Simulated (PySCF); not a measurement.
# C₃H₉S···NH₃···NH₃ (SMILES C[S+](C)C.N.N) (charge +1): what the fields show

Input

```
{"job": {"kind": "inter", "xc": "PBE0", "basis": "def2-SVPD", "disp": "d3bj", "pairs": true}, "charge": 1, "multiplicity": 1, "parts": [{"atoms": "0-12", "charge": 1, "multiplicity": 1}, {"atoms": "13-16", "charge": 0, "multiplicity": 1}, {"atoms": "17-20", "charge": 0, "multiplicity": 1}]}
C     -0.599663     0.681415    -0.323082
S     -0.103587    -0.176234     1.179890
C     -0.802585    -1.798301     0.800267
C      1.632840    -0.514349     0.801081
H     -0.233361     1.701698    -0.278983
H     -0.189540     0.160436    -1.182515
H     -1.699750     0.680570    -0.349553
H     -1.883168    -1.697131     0.779427
H     -0.428775    -2.126884    -0.165619
H     -0.518565    -2.495782     1.582006
H      1.692976    -0.980679    -0.180857
H      2.177260     0.424749     0.817743
H      2.033902    -1.170411     1.567420
N      0.937242    -1.806504    -2.083893
H      1.390250    -2.711685    -1.988871
H      1.569790    -1.240393    -2.643488
H      0.121164    -1.966101    -2.668849
N     -3.636137     0.503816    -0.200391
H     -4.119942    -0.333260    -0.509970
H     -3.931610     1.248236    -0.824591
H     -4.009464     0.735236     0.715036
```

Command:

```sh
OMP_NUM_THREADS=1 python cluster_run.py task.json out
```

Geometry: GFN2-xTB.

These are results of PBE0-D3(BJ)/def2-SVPD, SCF density, gas phase (PySCF), not measurements.

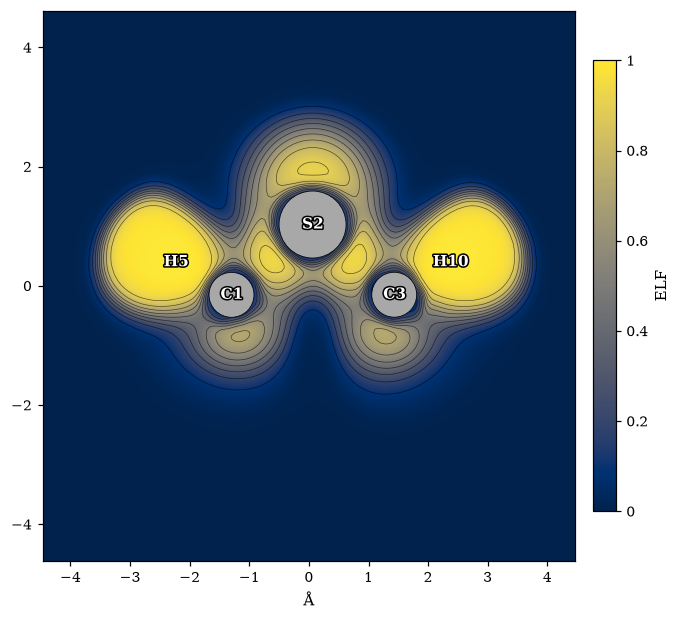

Figure 1. ELF on the plane of atoms C1, S2 and C3. Grey discs cover the atomic cores.

**What do the fields say about this system?**

- The plane passes through C, S and H nuclei.
- C–S (1.80 Å): the ELF peaks at about 0.95 between the atoms; localised, covalent bonding.
- C–H (1.08 Å): the ELF climbs to about 1 towards the hydrogen, as it does in any bond to H; an ordinary covalent bond to hydrogen.
- The ELF also peaks beside S2, away from the bonds: lone-pair regions.

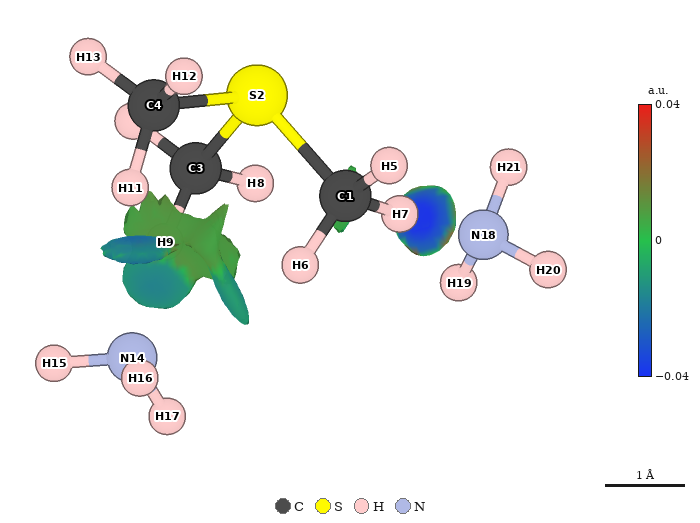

Figure 2. Non-covalent interaction (NCI) plot: the surface where the reduced density gradient is 0.6, for densities under 0.05 a.u., coloured by sign(λ₂)ρ; seen at a tilt.

**What holds or crowds the atoms apart from the covalent bonds?**

H7···N18 (2.0 Å): an attractive contact (blue); H11···N14 (2.2 Å): an attractive contact (blue); between H9 on one side and N14 on the other: a weak contact, attractive (blue-green) on one side and crowded (olive to red) on the other; between H8 and C3 on one side and N18 and H7 on the other: a weak contact (green).

Timing: the PySCF run behind this (21 atoms in its input) took 1.9 min (wall time) on one thread of Intel Xeon 6975P-C, with a peak memory of 0.66 GiB. The host was shared with other jobs.
